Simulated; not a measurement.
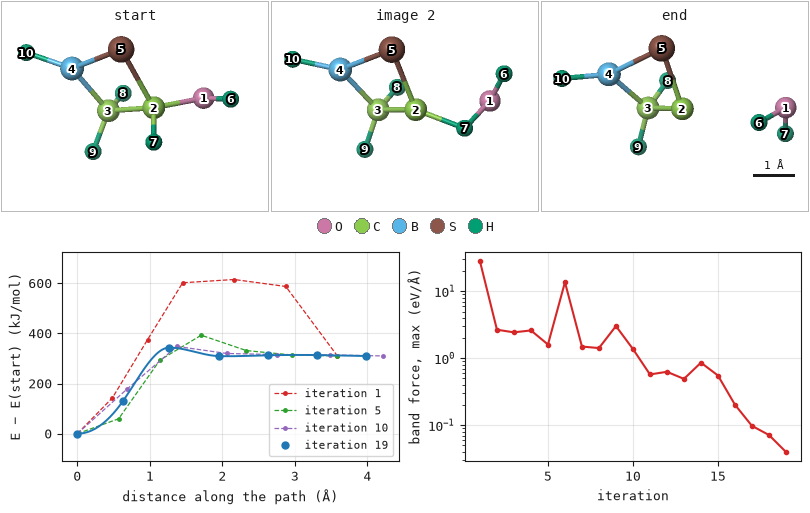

A nudged-elastic-band calculation for C₂H₅BOS. Images are numbered from 0 (start) to 6 (end). The plot follows the band through its iterations. Style: ball-and-stick. Shown from a free direction.

Theory: RKS PBE0-D4/def2-SVP. Run with 5 movable images; climbing image; force threshold 0.05 eV/Å; iteration limit 60; starting path through a guess of the saddle point.

> Judge this run.

The run is converged, with reservations. The band converged in 19 iterations. The largest component of the band force went from 28 to 0.04 eV/Å. The climbing image converged on the top of the path. Its vibrational analysis gives one imaginary mode (1125i cm⁻¹), as a transition state must have. The first iteration put the highest image at 615.0 kJ/mol. The energy climbs by 343.5 kJ/mol to image 2 and then falls by 33.3 kJ/mol, so the end point sits at +310.2 kJ/mol.

Cost: 3.2 min on 2 threads of Arm Neoverse V2, on a shared host, peak memory 0.21 GiB.
